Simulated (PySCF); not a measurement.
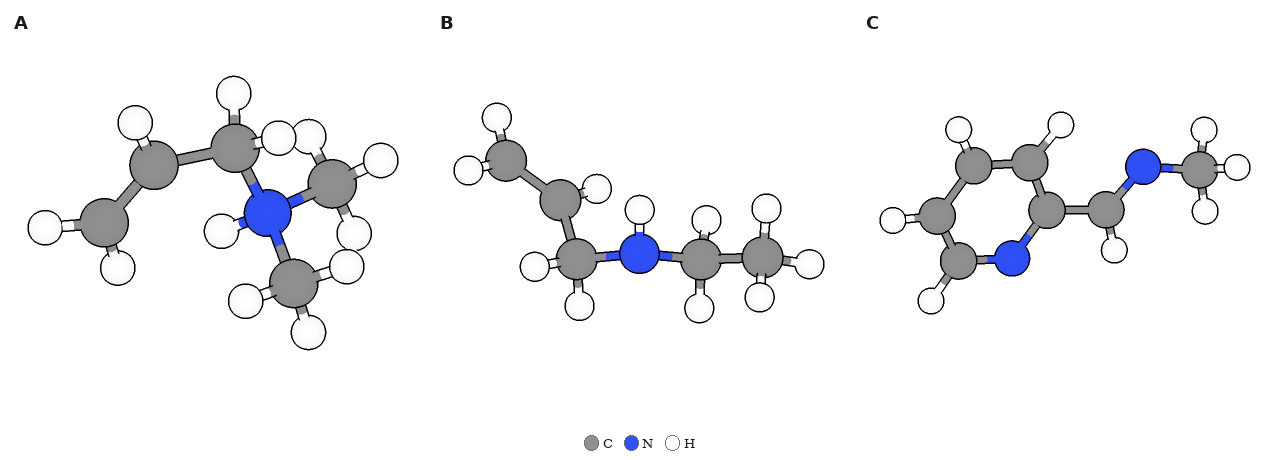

Source: calculation with PySCF.

```xyz
17
charge 0, multiplicity 1
C     3.5113   -0.1561   -0.0179
N     2.1549    0.2706    0.1479
C     1.2312   -0.5943    0.0926
C    -0.1918   -0.2410    0.2564
C    -0.5862    1.0832    0.4905
C    -1.9403    1.3518    0.6380
C    -2.8479    0.2959    0.5474
C    -2.3517   -0.9863    0.3113
N    -1.0582   -1.2542    0.1687
H     4.0966    0.1246    0.8733
H     3.9669    0.3850   -0.8636
H     3.6262   -1.2447   -0.1893
H     1.4126   -1.6737   -0.0806
H     0.1822    1.8557    0.5493
H    -2.2883    2.3710    0.8222
H    -3.9217    0.4597    0.6573
H    -3.0373   -1.8379    0.2349
```

Which picture belongs to the input above?

Answer. C. The file holds C7H8N2, `C/N=C/c1ccccn1`.

Time and hardware: 3 timed runs behind this (inputs of 17 to 18 atoms) took 32 to 51 s of wall time each, on one thread (processor not recorded).
